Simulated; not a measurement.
## What a change does: single-point calculation on CH7NSi

System: CH7NSi, SMILES CN[SiH3].
Method of run 1: RKS PBE0-D4/def2-TZVPP.

The geometry comes from this level: PBE0-D4/def2-TZVP. Text and figures count atoms from 1; the logs count them from 0 in places.

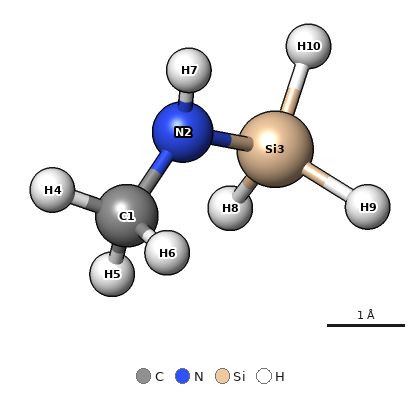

Fig. 1: The structure as given in the input (ball-and-stick view, seen at a tilt; atoms are numbered from 1 in the order of the input). Bond lengths as drawn: C–H 1.09 to 1.10 Å, C–N 1.45 Å, H–N 1.01 Å, H–Si 1.49 to 1.50 Å and N–Si 1.72 Å.

**Input, run 1**
```yaml
crystal:
  periodic: [false, false, false]
  atoms:
    - {symbol: C, position_ang: [-1.074194, 0.550868, -0.686812]}
    - {symbol: N, position_ang: [0.328959, 0.241420, -0.516025]}
    - {symbol: Si, position_ang: [0.929409, -0.683071, 0.798775]}
    - {symbol: H, position_ang: [-1.308118, 0.733092, -1.739518]}
    - {symbol: H, position_ang: [-1.677622, -0.304007, -0.369392]}
    - {symbol: H, position_ang: [-1.409287, 1.422082, -0.108171]}
    - {symbol: H, position_ang: [0.946047, 0.922943, -0.927502]}
    - {symbol: H, position_ang: [0.210772, -1.985730, 0.830713]}
    - {symbol: H, position_ang: [0.753116, -0.063800, 2.148998]}
    - {symbol: H, position_ang: [2.383918, -0.885001, 0.571833]}
basis:
  gaussian: {orbitals: def2-TZVPP}
hamiltonian: {xc: pbe0, dispersion: d4}
output: {orbitals: {seedname: orbitals}}
```

Hardware: 2 CPU threads, shared host.

**Output (run 1)**
```
Functional definition: PBE0
  parameter a = 0.25
  parameter kappa = 0.804
  parameter beta = 0.06672455060314922
  exchange = (1 - a)*pbe_x(kappa = kappa, mu = beta*pi^2/3) + a*exact_x
  correlation = pbe_c(beta = beta)
1039 factors; their error is unknown
mean field evaluation 1: about -10507.0029 eV, gradient 5.7e1 eV
mean field evaluation 2: about -10498.1041 eV, gradient 8.3e1 eV
mean field evaluation 4: about -10513.7162 eV, gradient 3.9e0 eV
mean field evaluation 8: about -10513.7465 eV, gradient 2.8e-2 eV
mean field evaluation 16: about -10513.7604 eV, gradient 4.7e-5 eV
mean field -10513.76041113 eV, -386.3735686264 hartree, gradient 4.7e-5 eV, S^2 0.000000; 0 other end points of the search recorded, 0 dependent functions left out
reference -10513.76044305 eV, -386.3735697994 hartree; 17, 17 occupied and 185, 185 virtual orbitals, 1039 factors
Total energy: -10513.89082130 eV, -386.3783611115 hartree
```

For run 2 the input was changed thus:
```diff
-  gaussian: {orbitals: def2-TZVPP}
+  gaussian: {orbitals: "def2-QZVPP.json"}
```

Predict how the results change.

The total energy of run 2 is 10.2 kcal/mol lower, which measures the change of settings and not a stability. The LUMO goes from 0.47 to 0.24 eV. The basis functions go from 202 to 394.

**Output (run 2)**
```
Functional definition: PBE0
  parameter a = 0.25
  parameter kappa = 0.804
  parameter beta = 0.06672455060314922
  exchange = (1 - a)*pbe_x(kappa = kappa, mu = beta*pi^2/3) + a*exact_x
  correlation = pbe_c(beta = beta)
1173 factors; their error is unknown
mean field evaluation 1: about -10506.7045 eV, gradient 6.0e1 eV
mean field evaluation 2: about -10496.0794 eV, gradient 8.9e1 eV
mean field evaluation 4: about -10514.1568 eV, gradient 4.5e0 eV
mean field evaluation 8: about -10514.1958 eV, gradient 3.5e-2 eV
mean field evaluation 16: about -10514.2008 eV, gradient 2.1e-5 eV
mean field -10514.20079612 eV, -386.3897524761 hartree, gradient 2.1e-5 eV, S^2 0.000000; 0 other end points of the search recorded, 0 dependent functions left out
reference -10514.20083693 eV, -386.3897539757 hartree; 17, 17 occupied and 377, 377 virtual orbitals, 1173 factors
Total energy: -10514.33121517 eV, -386.3945452878 hartree
```

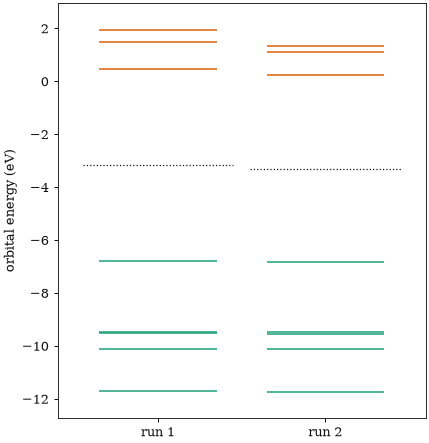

Fig. 2: The five highest filled and three lowest empty orbital energies of the two runs; the dotted lines part filled from empty levels. The HOMO–LUMO gap is 7.27 eV in run 1 and 7.06 eV in run 2.

**The two runs side by side**

| quantity | run 1 | run 2 |
| --- | --- | --- |
| outcome | converged | converged |
| total energy (hartree) | −386.378361 | −386.394545 |
| HOMO (eV) | −6.79 | −6.82 |
| LUMO (eV) | 0.47 | 0.24 |
| basis functions | 202 | 394 |
| wall time (shared host) | 5.5 s | 12 s |
